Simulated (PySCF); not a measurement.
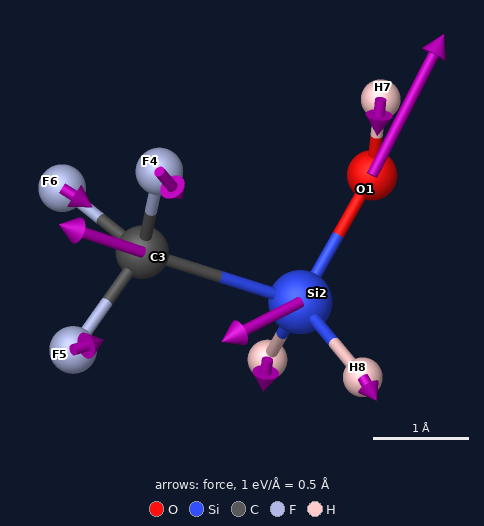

Starting geometry of CH3F3OSi with the computed forces as purple arrows. The picture is a ball-and-stick view, seen at a tilt.

The start comes from GFN2-xTB. Its atoms were then displaced at random by about 0.01 Å.

The calculation used PySCF 2.14.0, density-fitted response routines, PBE0-D3(BJ)/def2-SVP geometry optimisation, gas phase. 

What follows when this structure is relaxed?

Answer. It isn't relaxed: the largest force vector, on the O atom, is 3.35 eV/Å. The final displacements follow the starting forces only in part (cosine between the two patterns 0.34). The largest move after the best rigid fit is that of an H atom, 0.22 Å. By element the largest moves are H 0.22 Å, O 0.13 Å, Si 0.09 Å, C 0.07 Å, F 0.07 Å. Among the contacts that change: O–Si 1.582 → 1.656 Å, H–Si 1.448 → 1.482 Å, C–F 1.378 → 1.347 Å, H–Si 1.462 → 1.491 Å. Among the angles between lasting bonds that change: Si–O–H 126.8° → 117.9°, H–Si–H 120.2° → 112.7°, Si–C–F 114.7° → 111.3°. Among other motions, groups turn about O–Si by about 20°. Over 10 geometry steps the energy falls by 5.84 kcal/mol. The run took 68 s on 1 thread of Arm Neoverse N1 (shared host).
